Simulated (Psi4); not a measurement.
O3: excited-state calculation

- system: O3
- method: TDDFT (B3LYP)/6-311+G**, RKS (Psi4 1.11)

The geometry comes from this level: PBE0-D4/def2-TZVP.

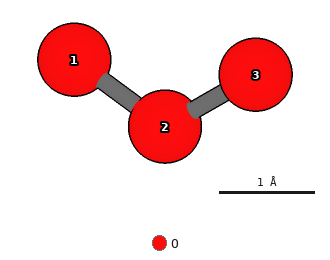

Fig. 1: The structure (ball-and-stick view, seen at an oblique angle; atoms are numbered from 1 in the order of the input). Bond lengths as drawn: O–O 1.24 Å.

Input (o3.py)
```python
import psi4

psi4.set_memory('1600 MB')
psi4.set_num_threads(1)
psi4.core.set_output_file('output.dat', False)

m = psi4.geometry("""
O      0.848700    -0.535900     0.409500
O     -0.228900    -0.317600    -0.159400
O     -0.619800     0.853500    -0.250100
units angstrom
symmetry c1
""")

options = {'basis': '6-311+G**', 'reference': 'rks', 'puream': True, 'scf_type': 'pk', 'dft_radial_points': 35, 'dft_spherical_points': 110, 'save_jk': True}
psi4.set_options(options)

from psi4.driver.procrouting.response.scf_response import tdscf_excitations
e, wfn = psi4.energy('B3LYP', return_wfn=True)
states = tdscf_excitations(wfn, states=4, tda=False)
for k, s in enumerate(states, 1):
    print(f"root {k}: {s['EXCITATION ENERGY'] * 27.211386:.4f} eV  f = {s['OSCILLATOR STRENGTH (LEN)']:.4f}  {s['SYMMETRY']}")
print(f'total energy {e:.8f} hartree = {e * 27.211386:.5f} eV')
```

Run on 1 thread of Intel Xeon (Granite Rapids), 16 GiB of memory available, shared host.

Command:
```bash
python o3.py
```

What the program printed
```
=> Loading Basis Set <=

    Name: 6-311+G**
    Role: ORBITAL
    Keyword: BASIS

         ---------------------------------------------------------
                                   SCF
                              RKS Reference
                        1 Threads,   1525 MiB Core
         ---------------------------------------------------------

  ==> Geometry <==

    Molecular point group: c1
    Full point group: Cs

    Geometry (in Angstrom), charge = 0, multiplicity = 1:

       Center              X                  Y                   Z               Mass
    ------------   -----------------  -----------------  -----------------  -----------------
         O            0.941013495675    -0.538204748174     0.000000000000    15.994914619570
         O           -0.277369937099    -0.318965904124    -0.000000000000    15.994914619570
         O           -0.663643558576     0.857170652298     0.000000000000    15.994914619570

  Running in c1 symmetry.

  Rotational constants: A =      3.93245  B =      0.46614  C =      0.41674 [cm^-1]
  Rotational constants: A = 117891.98564  B =  13974.45955  C =  12493.52542 [MHz]
  Nuclear repulsion =   70.641648328371076

  Charge       = 0
  Multiplicity = 1
  Electrons    = 24
  Nalpha       = 12
  Nbeta        = 12

  ==> Algorithm <==

  SCF Algorithm Type is PK.
  DIIS enabled.
  MOM disabled.
  Fractional occupation disabled.
  Guess Type is SAD.
  Energy threshold   = 1.00e-06
  Density threshold  = 1.00e-06
  Integral threshold = 1.00e-12

  ==> Primary Basis <==

  Basis Set: 6-311+G**
    Blend: 6-311+G**
    Number of shells: 30
    Number of basis functions: 66
    Number of Cartesian functions: 69
    Spherical Harmonics?: true
    Max angular momentum: 2

  ==> DFT Potential <==

   => LibXC <=

    Version 7.1.2

   => Composite Functional: B3LYP <=

    B3LYP Hyb-GGA Exchange-Correlation Functional

    Deriv               =              1
    GGA                 =           TRUE
    Meta                =          FALSE

    Exchange Hybrid     =           TRUE
    MP2 Hybrid          =          FALSE

   => Exchange Functionals <=

    0.0800   Slater exchange
    0.7200         Becke 88

   => Exact (HF) Exchange <=

    0.2000               HF

   => Correlation Functionals <=

    0.1900   Vosko, Wilk & Nusair (VWN5_RPA)
    0.8100   Lee, Yang & Parr

   => LibXC Density Thresholds  <==

    XC_HYB_GGA_XC_B3LYP:  1.00E-15

   => Molecular Quadrature <=

    Radial Scheme          =       TREUTLER
    Pruning Scheme         =           NONE
    Nuclear Scheme         =       TREUTLER

    Blocking Scheme        =         OCTREE
    BS radius alpha        =              1
    Pruning alpha          =              1
    Radial Points          =             35
    Spherical Points       =            110
    Total Points           =          11472
    Total Blocks           =            120
    Max Points             =            256
    Max Functions          =             66
    Weights Tolerance      =       1.00E-15

  ==> Integral Setup <==

  Using in-core PK algorithm.
   Calculation information:
      Number of atoms:                   3
      Number of AO shells:              30
      Number of primitives:             57
      Number of atomic orbitals:        69
      Number of basis functions:        66

      Integral cutoff                 1.00e-12
      Number of threads:                 1

  Performing in-core PK
  Using 4890732 doubles for integral storage.
  We computed 104679 shell quartets total.
  Whereas there are 108345 unique shell quartets.

  ==> DiskJK: Disk-Based J/K Matrices <==

    J tasked:                  Yes
    K tasked:                  Yes
    wK tasked:                  No
    Memory [MiB]:             1123
    Schwarz Cutoff:          1E-12

  Cached 100.0% of DFT collocation blocks in 0.020 [GiB].

  Minimum eigenvalue in the overlap matrix is 6.2903605467E-04.
  Reciprocal condition number of the overlap matrix is 1.0971002199E-04.
    Using symmetric orthogonalization.

  ==> Pre-Iterations <==

  SCF Guess: Superposition of Atomic Densities via on-the-fly atomic UHF (no occupation information).

   -------------------------
    Irrep   Nso     Nmo
   -------------------------
     A         66      66
   -------------------------
    Total      66      66
   -------------------------

  ==> Iterations <==

                        Total Energy        Delta E     RMS |[F,P]|

   @RKS iter SAD:  -225.28089835469288   -2.25281e+02   0.00000e+00
   @RKS iter   1:  -225.34448968743635   -6.35913e-02   9.95197e-03 ADIIS/DIIS
   @RKS iter   2:  -224.97477145199139    3.69718e-01   1.91658e-02 ADIIS/DIIS
   @RKS iter   3:  -225.47730425351125   -5.02533e-01   1.43450e-03 ADIIS/DIIS
   @RKS iter   4:  -225.47971956619952   -2.41531e-03   4.68893e-04 ADIIS/DIIS
   @RKS iter   5:  -225.48004598566729   -3.26419e-04   5.83520e-05 DIIS
   @RKS iter   6:  -225.48004855868325   -2.57302e-06   3.30404e-05 DIIS
   @RKS iter   7:  -225.48004969400077   -1.13532e-06   2.05206e-05 DIIS
   @RKS iter   8:  -225.48005040625384   -7.12253e-07   9.38891e-07 DIIS
  Energy and wave function converged.

  ==> Post-Iterations <==

   Electrons on quadrature grid:
      Ntotal   =   24.0004847292 ; deviation = 4.847e-04

    Orbital Energies [Eh]
    ---------------------

    Doubly Occupied:

       1A    -19.442324     2A    -19.255379     3A    -19.255347
       4A     -1.413449     5A     -1.135379     6A     -0.789906
       7A     -0.632355     8A     -0.618393     9A     -0.611529
      10A     -0.382037    11A     -0.365235    12A     -0.352724

    Virtual:

      13A     -0.197936    14A      0.062698    15A      0.067470
      16A      0.092232    17A      0.115120    18A      0.128544
      19A      0.170223    20A      0.187051    21A      0.200154
      22A      0.210060    23A      0.211137    24A      0.215733
      25A      0.272702    26A      0.303872    27A      0.345885
      28A      0.894293    29A      0.894751    30A      0.917182
      31A      0.942648    32A      0.976239    33A      0.981840
      34A      0.993416    35A      1.008601    36A      1.068271
      37A      1.209193    38A      1.468285    39A      1.495114
      40A      2.110407    41A      2.211681    42A      2.302070
      43A      2.604861    44A      2.629114    45A      2.719149
      46A      2.731900    47A      2.747650    48A      2.831054
      49A      2.966060    50A      3.240697    51A      3.413675
      52A      3.447100    53A      3.817811    54A      3.824484
      55A      4.635550    56A      4.691870    57A      4.703089
      58A      4.877169    59A      4.898986    60A      4.955843
      61A      4.965995    62A      5.721552    63A      6.404455
      64A     49.568983    65A     49.663336    66A     49.754420

    Final Occupation by Irrep:
              A
    DOCC [    12 ]
    NA   [    12 ]
    NB   [    12 ]

  @RKS Final Energy:  -225.48005040625384

   => Energetics <=

    Nuclear Repulsion Energy =             70.6416483283710761
    One-Electron Energy =                -448.8839691976077120
    Two-Electron Energy =                 173.4415536394344883
    DFT Exchange-Correlation Energy =     -20.6792831764516549
    Empirical Dispersion Energy =           0.0000000000000000
    VV10 Nonlocal Energy =                  0.0000000000000000
    Total Energy =                       -225.4800504062538380

Computation Completed

Properties will be evaluated at   0.000000,   0.000000,   0.000000 [a0]

Properties computed using the SCF density matrix

 Multipole Moments:

 ------------------------------------------------------------------------------------
     Multipole            Electronic (a.u.)      Nuclear  (a.u.)        Total (a.u.)
 ------------------------------------------------------------------------------------

 L = 1.  Multiply by 2.5417464519 to convert [e a0] to [Debye]
 Dipole X            :         -0.1853260            0.0000000           -0.1853260
 Dipole Y            :         -0.2131003            0.0000000           -0.2131003
 Dipole Z            :          0.0000000            0.0000000            0.0000000
 Magnitude           :                                                    0.2824137

 ------------------------------------------------------------------------------------

	total time  =          1 seconds =       0.02 minutes

******************************************************************************************
**********                               WARNING                                **********
**********       The names of excited state variables changed between 1.5       **********
**********     and 1.6. For a quick solution, remove the symmetry specifier     **********
**********   from the variable name. For full details, see 'Notes on Psivars'   **********
**********                        in the documentation.                         **********
******************************************************************************************

         ---------------------------------------------------------
                         TDSCF excitation energies
         ---------------------------------------------------------

  ==> Options <==

     Residual threshold  : 1.0000e-04
     Initial guess       : denominators
     Reference           : RHF
     Solver type         : RPA (Hamiltonian)

  ==> Requested Excitations <==

      4 singlet states with A symmetry

  ==> Seeking the lowest 4 singlet states with A symmetry

                        Generalized Hamiltonian Solver

  ==> Options <==

    Max number of iterations        = 60
    Eigenvector tolerance           = 1.0000e-04
    Max number of expansion vectors = 800

  => Iterations <=
                              Max[D[value]]     Max[|R|]   # vectors
  HamiltonianSolver iter   1:   3.48978e-01  3.99560e-01     16
  HamiltonianSolver iter   2:   5.06086e-02  9.48134e-02     24
  HamiltonianSolver iter   3:   1.29763e-03  2.31708e-02     32
  HamiltonianSolver iter   4:   5.32869e-05  4.31404e-03     40
  HamiltonianSolver iter   5:   1.83861e-06  1.25034e-03     44
  HamiltonianSolver iter   6:   8.58356e-08  4.11276e-04     48
  HamiltonianSolver iter   7:   7.07098e-09  1.41563e-04     52
  HamiltonianSolver iter   8:   6.68357e-10  4.29477e-05     54      Converged

******************************************************************************************
**********                               WARNING                                **********
**********  Length-gauge rotatory strengths are **NOT** gauge-origin invariant  **********
******************************************************************************************

                                    Excitation Energy         Total Energy        Oscillator Strength             Rotatory Strength
     #   Sym: GS->ES (Trans)        au              eV              au          au (length)    au (velocity)    au (length)    au (velocity)
    ---- -------------------- --------------- --------------- --------------- --------------- --------------- --------------- ---------------
     1        A->A (1 A)       0.07995         2.17561        -225.40010       0.0000          0.0000         -0.0000          0.0000
     2        A->A (1 A)       0.09001         2.44941        -225.39004       0.0000          0.0000         -0.0000         -0.0000
     3        A->A (1 A)       0.20411         5.55415        -225.27594       0.1352          0.1086          0.0000          0.0000
     4        A->A (1 A)       0.34449         9.37393        -225.13556       0.0028          0.0035          0.0000         -0.0000

Contributing excitations and de-excitations
Only contributions with abs(coeff) > 1.00e-01 will be printed:

Excited State    1 (1 A):   0.07995 au   569.88 nm f = 0.0000
  Sums of squares: Xssq =  1.009903e+00; Yssq =  9.903416e-03; Xssq - Yssq =  1.000000e+00
     12a  ->  13a     1.004305 (100.863%)

Excited State    2 (1 A):   0.09001 au   506.18 nm f = 0.0000
  Sums of squares: Xssq =  1.004535e+00; Yssq =  4.534893e-03; Xssq - Yssq =  1.000000e+00
     11a  ->  13a    -1.001722 (100.345%)

Excited State    3 (1 A):   0.20411 au   223.23 nm f = 0.1352
  Sums of squares: Xssq =  1.067527e+00; Yssq =  6.752706e-02; Xssq - Yssq =  1.000000e+00
     10a  ->  13a    -0.988637 (97.740%)
     11a  ->  14a     0.173873 ( 3.023%)
     12a  ->  16a     0.111382 ( 1.241%)
     12a  ->  24a     0.122981 ( 1.512%)
     10a  <-  13a     0.230320 ( 5.305%)

Excited State    4 (1 A):   0.34449 au   132.26 nm f = 0.0028
  Sums of squares: Xssq =  1.001359e+00; Yssq =  1.359491e-03; Xssq - Yssq =  1.000000e+00
      8a  ->  13a    -0.996670 (99.335%)

******************************************************************************************
**********                               WARNING                                **********
**********       The names of excited state variables changed between 1.5       **********
**********     and 1.6. For a quick solution, remove the symmetry specifier     **********
**********   from the variable name. For full details, see 'Notes on Psivars'   **********
**********                        in the documentation.                         **********
******************************************************************************************
```

Standard output
```
root 1: 2.1756 eV  f = 0.0000  A
root 2: 2.4494 eV  f = 0.0000  A
root 3: 5.5541 eV  f = 0.1352  A
root 4: 9.3739 eV  f = 0.0028  A
total energy -225.48005041 hartree = -6135.62469 eV
```

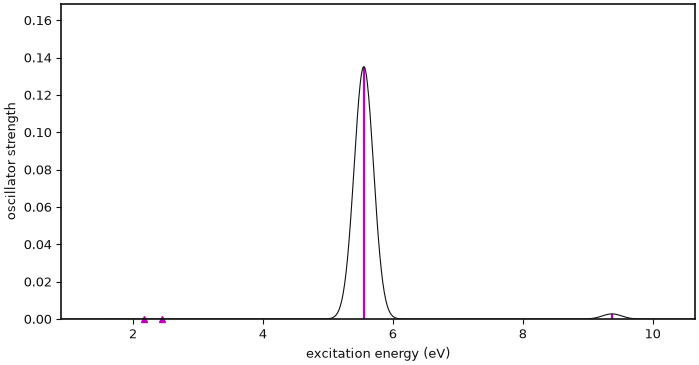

Fig. 2: Computed excitations as sticks (degenerate states added up, dark ones marked on the axis), with a Gaussian envelope of 0.35 eV full width at half maximum, scaled to the tallest. Of the 4 states the lowest lies at 2.18 eV (f = 0.000); the strongest line is at 5.55 eV, or 223 nm (f = 0.135).

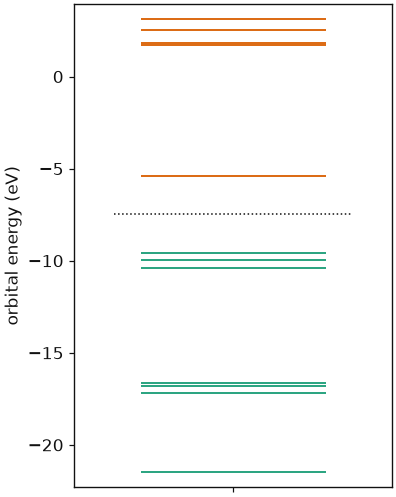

Fig. 3: Orbital energies near the frontier; the dotted line parts filled from empty levels, and levels within 0.02 eV of each other stand side by side. Highest filled −9.60 eV, lowest empty −5.39 eV, 4.21 eV apart.

Summary

```json
{"quantity": "outcome", "value": "converged"}
{"quantity": "total energy", "value": "−225.480050 hartree"}
{"quantity": "basis functions", "value": "66"}
{"quantity": "HOMO", "value": "−9.60 eV"}
{"quantity": "LUMO", "value": "−5.39 eV"}
{"quantity": "dipole moment", "value": "0.72 D"}
{"quantity": "lowest excitation", "value": "2.18 eV"}
{"quantity": "wall time", "value": "4.2 s"}
{"quantity": "peak memory", "value": "0.25 GiB"}
```
